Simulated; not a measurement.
## C3H10O: geometry relaxation (part 1 of 2)

System: C3H10O, SMILES CCC.O.
Method: RKS PBE0-D4/def2-TZVPP.

Figures and captions count atoms from 1; the log counts them from 0 in places.

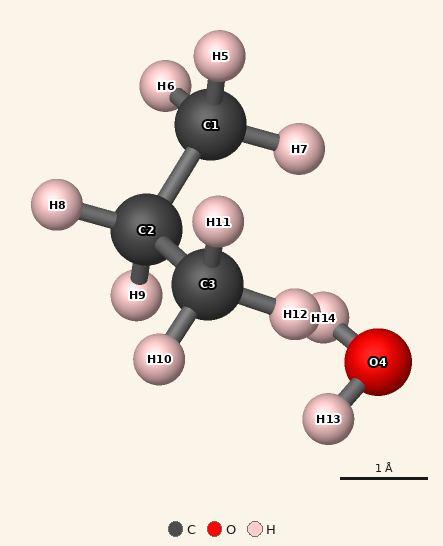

Figure 1. The input geometry (ball-and-stick view, seen at a tilt; atoms are numbered from 1 in the order of the input). Bond lengths as drawn: C–C 1.53 Å, C–H 1.11 Å and H–O 0.98 Å.

## Input
```yaml
crystal:
  periodic: [false, false, false]
  atoms:
    - { symbol: C, position_ang: [-0.36498042, -0.58639466, 1.42880219] }
    - { symbol: C, position_ang: [0.80484148, -0.76578496, 0.45805705] }
    - { symbol: C, position_ang: [1.5411063, 0.54309367, 0.16285418] }
    - { symbol: O, position_ang: [-1.43489374, 0.87410015, -1.56158647] }
    - { symbol: H, position_ang: [-0.01933839, -0.18461844, 2.40423619] }
    - { symbol: H, position_ang: [-0.88990558, -1.54284484, 1.6295353] }
    - { symbol: H, position_ang: [-1.10264856, 0.13508716, 1.01973064] }
    - { symbol: H, position_ang: [1.51632067, -1.51958977, 0.86099391] }
    - { symbol: H, position_ang: [0.42913948, -1.19848387, -0.49724798] }
    - { symbol: H, position_ang: [2.3961144, 0.39196939, -0.5276809] }
    - { symbol: H, position_ang: [1.93986814, 0.99961855, 1.09288651] }
    - { symbol: H, position_ang: [0.84698185, 1.27583515, -0.29793605] }
    - { symbol: H, position_ang: [-0.60509959, 0.69817875, -2.04289621] }
    - { symbol: H, position_ang: [-1.64623604, -0.00257629, -1.19047836] }
basis:
  gaussian: { orbitals: def2-TZVPP }
hamiltonian:
  xc: pbe0
  dispersion: d4
relax:
  f_tol: 0.004
  max_steps: 150
```

Launched with:
```bash
dft run input.yaml --threads 4 --pin off --max-ram 10240MiB --backend cpu --events-out ev --progress --plain --runs-dir out
```

## What the program printed
```
The last accepted step is kept in [file] (removed where the run ends without a failure and the disk answers)
Engine: dft, x86_64-unknown-linux-gnu
Functional definition: PBE0
  parameter a = 0.25
  parameter kappa = 0.804
  parameter beta = 0.06672455060314922
  exchange = (1 - a)*pbe_x(kappa = kappa, mu = beta*pi^2/3) + a*exact_x
  correlation = pbe_c(beta = beta)
1281 factors; their error is unknown
mean field evaluation 1: about -5305.2529 eV, gradient 7.7e1 eV
mean field evaluation 2: about -5296.3684 eV, gradient 1.0e2 eV
mean field evaluation 4: about -5317.3650 eV, gradient 4.4e0 eV
mean field evaluation 8: about -5317.4038 eV, gradient 5.9e-2 eV
mean field evaluation 16: about -5317.3899 eV, gradient 4.1e-5 eV
mean field -5317.38988821 eV, -195.4104741355 hartree, gradient 1.1e-5 eV, S^2 0.000000; 0 other end points of the search recorded, 0 dependent functions left out
the calculation of the forces begins
reference -5317.38992089 eV, -195.4104753365 hartree; 18, 18 occupied and 246, 246 virtual orbitals, 1281 factors
relax step   1: F+E_penalty+E_count = -5317.54886142 eV  Δ(F+E_penalty+E_count) = +0.000e0 eV  max|allowed force component| = 1.014e0 eV/Å  Δτ_max = 0.0000 Å  (28 SCF iters, accepted)
these checks for a lower state are left out or cut short: starts, cluster_reference, orbital_swaps, neighbouring_geometries, increment
1281 factors; their error is unknown
mean field -5317.43573324 eV, -195.4121589090 hartree, gradient 2.7e-5 eV, S^2 0.000000; 0 other end points of the search recorded, 0 dependent functions left out
[... from here on the field's lines of each further geometry are left out, up to the last ...]
relax step   2: F+E_penalty+E_count = -5317.59111508 eV  Δ(F+E_penalty+E_count) = -4.225e-2 eV  max|allowed force component| = 1.240e0 eV/Å  Δτ_max = 0.1951 Å  (29 SCF iters, accepted)
relax step   3: F+E_penalty+E_count = -5317.59383629 eV  Δ(F+E_penalty+E_count) = -2.721e-3 eV  max|allowed force component| = 1.171e0 eV/Å  Δτ_max = 0.1739 Å  (30 SCF iters, accepted)
relax step   4: F+E_penalty+E_count = -5317.62278561 eV  Δ(F+E_penalty+E_count) = -2.895e-2 eV  max|allowed force component| = 1.386e-1 eV/Å  Δτ_max = 0.2000 Å  (29 SCF iters, accepted)
relax step   5: F+E_penalty+E_count = -5317.62553338 eV  Δ(F+E_penalty+E_count) = -2.748e-3 eV  max|allowed force component| = 2.112e-2 eV/Å  Δτ_max = 0.0639 Å  (30 SCF iters, accepted)
relax step   6: F+E_penalty+E_count = -5317.62580019 eV  Δ(F+E_penalty+E_count) = -2.668e-4 eV  max|allowed force component| = 7.777e-2 eV/Å  Δτ_max = 0.0792 Å  (30 SCF iters, accepted)
relax step   7: F+E_penalty+E_count = -5317.62594686 eV  Δ(F+E_penalty+E_count) = -1.467e-4 eV  max|allowed force component| = 9.324e-2 eV/Å  Δτ_max = 0.0414 Å  (30 SCF iters, accepted)
relax step   8: F+E_penalty+E_count = -5317.62624888 eV  Δ(F+E_penalty+E_count) = -3.020e-4 eV  max|allowed force component| = 1.311e-2 eV/Å  Δτ_max = 0.0208 Å  (31 SCF iters, accepted)
relax step   9: F+E_penalty+E_count = -5317.62628756 eV  Δ(F+E_penalty+E_count) = -3.869e-5 eV  max|allowed force component| = 5.217e-3 eV/Å  Δτ_max = 0.0111 Å  (31 SCF iters, accepted)
relax step  10: F+E_penalty+E_count = -5317.62630709 eV  Δ(F+E_penalty+E_count) = -1.953e-5 eV  max|allowed force component| = 4.773e-3 eV/Å  Δτ_max = 0.0124 Å  (30 SCF iters, accepted)
relax step  11: F+E_penalty+E_count = -5317.62631569 eV  Δ(F+E_penalty+E_count) = -8.596e-6 eV  max|allowed force component| = 3.854e-3 eV/Å  Δτ_max = 0.0071 Å  (31 SCF iters, accepted)
relax step  12: F+E_penalty+E_count = -5317.62632397 eV  Δ(F+E_penalty+E_count) = -8.286e-6 eV  max|allowed force component| = 2.225e-3 eV/Å  Δτ_max = 0.0095 Å  (31 SCF iters, accepted)
relax step  13: F+E_penalty+E_count = -5317.62632773 eV  Δ(F+E_penalty+E_count) = -3.760e-6 eV  max|allowed force component| = 1.378e-3 eV/Å  Δτ_max = 0.0079 Å  (32 SCF iters, accepted)
the calculation of the forces begins
reference -5317.47252771 eV, -195.4135110809 hartree; 18, 18 occupied and 246, 246 virtual orbitals, 1281 factors
relax step  14: F+E_penalty+E_count = -5317.62633133 eV  Δ(F+E_penalty+E_count) = -3.599e-6 eV  max|allowed force component| = 3.318e-3 eV/Å  Δτ_max = 0.0105 Å  (31 SCF iters, accepted)
1281 factors; their error is unknown
mean field evaluation 128: about -5317.4725 eV, gradient 1.7e-3 eV
```

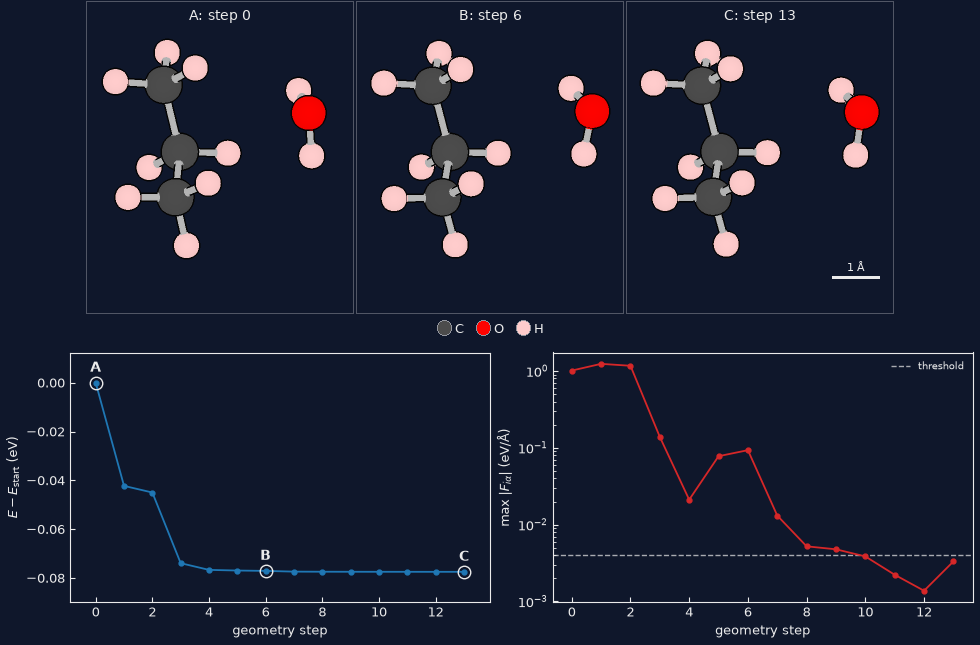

Figure 2. Frames of the relaxation (ball-and-stick view, seen at a tilt) above the curves, on which the letters mark them (the first geometry is step 0 here and step 1 in the log).

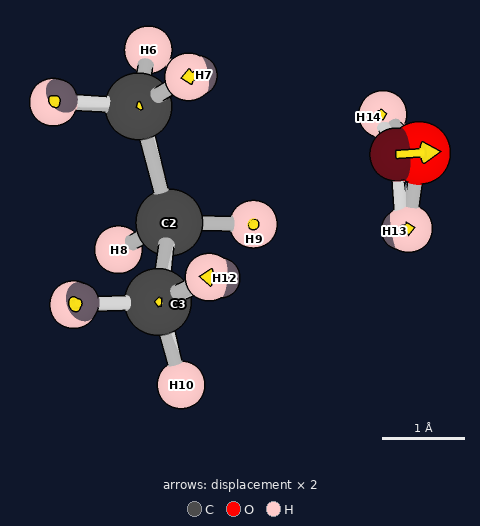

Figure 3. Start (faint) and end (solid) with the displacements as yellow arrows, magnified 2 times (ball-and-stick view, seen at a tilt). The two geometries are laid on each other by the best rigid fit. O4 moves most after the best rigid fit: 0.30 Å. Largest moves by element: O 0.30 Å, H 0.14 Å, C 0.05 Å. Among the contacts that change: C2–H9 1.114 → 1.096 Å, C1–H5 1.110 → 1.093 Å, O4–H13 0.975 → 0.958 Å, C1–C2 1.531 → 1.520 Å. Among the angles that change: H13–O4–H14 102.1° → 104.5°. After 13 geometry steps the energy has fallen by 0.077 eV. Largest force component: 1 eV/Å at the start, 0.0033 eV/Å at the end. (Atoms are counted from 1 in the order of the input.)

```
mean field -5317.47249515 eV, -195.4135098844 hartree, gradient 1.3e-5 eV, S^2 0.000000; 1 other end points of the search recorded, 0 dependent functions left out
the calculation of the forces begins
reference -5317.47252771 eV, -195.4135110809 hartree; 18, 18 occupied and 246, 246 virtual orbitals, 1281 factors
Total energy: -5317.62636389 eV, -195.4191644564 hartree
Atom 0 at    -0.335774    -0.577005     1.455210 Å, force     0.000949    -0.000811    -0.000782 eV/Å
Atom 1 at     0.803769    -0.753435     0.465304 Å, force    -0.000313     0.000365     0.000136 eV/Å
Atom 2 at     1.561337     0.539187     0.211758 Å, force    -0.000049    -0.000589    -0.000078 eV/Å
Atom 3 at    -1.563913     0.778099    -1.805510 Å, force     0.000792    -0.003060     0.001960 eV/Å
Atom 4 at     0.039484    -0.241358     2.425151 Å, force    -0.000512    -0.000050    -0.000489 eV/Å
Atom 5 at    -0.882082    -1.508575     1.616520 Å, force     0.000128     0.000495    -0.000240 eV/Å
Atom 6 at    -1.046352     0.178017     1.107559 Å, force    -0.000078     0.000452     0.000717 eV/Å
Atom 7 at     1.494149    -1.518058     0.833916 Å, force    -0.000066     0.000232     0.000244 eV/Å
Atom 8 at     0.413997    -1.143675    -0.481717 Å, force     0.000480    -0.000219     0.000243 eV/Å
Atom 9 at     2.370642     0.400655    -0.508130 Å, force    -0.000491     0.000025     0.000529 eV/Å
Atom 10 at     2.002573     0.920136     1.136150 Å, force    -0.000179    -0.000055    -0.000402 eV/Å
Atom 11 at     0.894065     1.315383    -0.172281 Å, force     0.000174     0.000025    -0.000054 eV/Å
Atom 12 at    -0.658865     0.708978    -2.112278 Å, force    -0.001951    -0.000129     0.000641 eV/Å
Atom 13 at    -1.681759     0.019241    -1.232382 Å, force     0.001116     0.003318    -0.002425 eV/Å
Dipole moment:     0.281720    -0.274250     0.117876 e Å
```

## Trajectory as extended XYZ (Å, eV, eV/Å), 14 frames, from step=1 to step=14
```
14
Properties=species:S:1:pos:R:3:forces:R:3 step=1 energy=-5317.54886
C    -0.3650   -0.5864    1.4288   -0.1887   0.0784   0.1512
C     0.8048   -0.7658    0.4581    0.1144  -0.3337  -0.1195
C     1.5411    0.5431    0.1629    0.0750   0.2282  -0.0339
O    -1.4349    0.8741   -1.5616    0.5441  -1.0136  -0.1914
H    -0.0193   -0.1846    2.4042   -0.1504  -0.1999  -0.4965
H    -0.8899   -1.5428    1.6295    0.2792   0.4689  -0.1201
H    -1.1026    0.1351    1.0197    0.3655  -0.3420   0.2544
H     1.5163   -1.5196    0.8610   -0.3544   0.3991  -0.1815
H     0.4291   -1.1985   -0.4972    0.1964   0.1994   0.4782
H     2.3961    0.3920   -0.5277   -0.4376   0.0506   0.3427
H     1.9399    0.9996    1.0929   -0.2095  -0.2458  -0.4530
H     0.8470    1.2758   -0.2979    0.3846  -0.3187   0.2725
H    -0.6051    0.6982   -2.0429   -0.6805   0.2687   0.3476
H    -1.6462   -0.0026   -1.1905    0.0619   0.7605  -0.2507
14
Properties=species:S:1:pos:R:3:forces:R:3 step=2 energy=-5317.59112
C    -0.3463   -0.5858    1.4396   -0.0354  -0.0129   0.0539
C     0.8142   -0.7681    0.4701    0.0073  -0.0766  -0.0533
C     1.5490    0.5352    0.1850    0.0498   0.0293  -0.0041
O    -1.5419    0.8528   -1.7233    0.9356  -1.2402   0.2607
H     0.0052   -0.2031    2.4064   -0.0407  -0.0584  -0.1449
H    -0.8715   -1.5304    1.6281    0.0736   0.1511  -0.0336
H    -1.0728    0.1403    1.0521    0.0950  -0.0961   0.0658
H     1.5167   -1.5143    0.8681   -0.1067   0.1336  -0.0471
H     0.4418   -1.1937   -0.4754    0.0628   0.0600   0.1500
H     2.3861    0.3861   -0.5082   -0.1359   0.0315   0.1004
H     1.9557    0.9686    1.1079   -0.0620  -0.0740  -0.1316
H     0.8688    1.2782   -0.2506    0.1069  -0.0839   0.0694
H    -0.6322    0.7212   -2.0585   -0.8481   0.3319   0.1866
H    -1.6614    0.0307   -1.2021   -0.1021   0.9048  -0.4720
14
Properties=species:S:1:pos:R:3:forces:R:3 step=3 energy=-5317.59384
C    -0.3216   -0.5940    1.4663   -0.0267   0.1370  -0.0478
C     0.8361   -0.7720    0.4990    0.0437  -0.1095  -0.0753
C     1.5796    0.5226    0.2183   -0.1549   0.1046   0.0019
O    -1.6304    0.8109   -1.8671   -0.9339   1.1706  -0.5458
H     0.0296   -0.2279    2.4345   -0.0061  -0.0234  -0.0017
H    -0.8609   -1.5275    1.6343    0.0112  -0.0223   0.0149
H    -1.0360    0.1446    1.0869    0.0203  -0.0321   0.0282
H     1.5347   -1.5149    0.8959   -0.0123  -0.0089   0.0029
H     0.4655   -1.1932   -0.4444    0.0177   0.0200   0.0435
H     2.4035    0.3805   -0.4828    0.0212  -0.0284   0.0111
H     1.9877    0.9481    1.1388    0.0209  -0.0146  -0.0159
H     0.9016    1.2702   -0.2072    0.0482  -0.0101   0.0231
H    -0.7367    0.7794   -2.1488    1.0848  -0.0710  -0.3212
H    -1.7415    0.0907   -1.2845   -0.1342  -1.1119   0.8821
```

Timing: the PBE0-D4/def2-TZVPP relaxation behind this (14 atoms in its input) took 55 s of wall time on 4 threads of Intel Xeon at 2.7 GHz, with a peak memory of 0.7 GiB. The host was shared with other jobs. The program was a development build.
